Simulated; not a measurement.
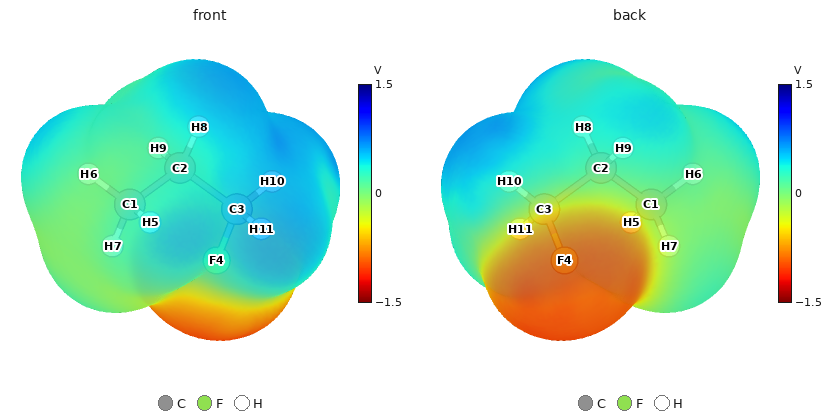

Figure. C3H7F (SMILES CCCF). The electrostatic potential painted on the density surface at 0.001 e/bohr³, seen from the front and from behind; the colour scale runs from red (negative) to blue (positive).

Geometry: B3LYP-D3(BJ)/def2-SVP.

Theory: isolated molecule in a Gaussian basis; Kohn-Sham density functional theory, functional PBE0.

```xyz
11

C     0.1731    1.2898   -2.3317
C    -0.7563    0.5814   -1.3479
C    -1.4954   -0.5901   -1.9666
F    -0.5948   -1.5346   -2.4339
H    -0.3916    1.7159   -3.1779
H     0.7234    2.1103   -1.8462
H     0.9073    0.5810   -2.7432
H    -1.5096    1.2834   -0.9482
H    -0.1814    0.2135   -0.4804
H    -2.1553   -1.0800   -1.2291
H    -2.1141   -0.2593   -2.8214
```

**Describe the electrostatic potential map.**

The most negative region (about −1.0 V) lies over F4, the most positive (about +0.6 V) over C3, H8, H10 and H11.

**How polar is the molecule by this calculation?**

Its dipole moment is 1.82 D.

Run time: the run behind this (11 atoms in its input) took 6.3 s (wall time) on one thread of Intel Xeon Platinum 8581C (Emerald Rapids). Launch command: `dft run input.yaml --threads 1 --pin off --max-ram 2610MiB --events-out events.jsonl --progress --plain --runs-dir runs`. The host was shared, and the program was a development build.
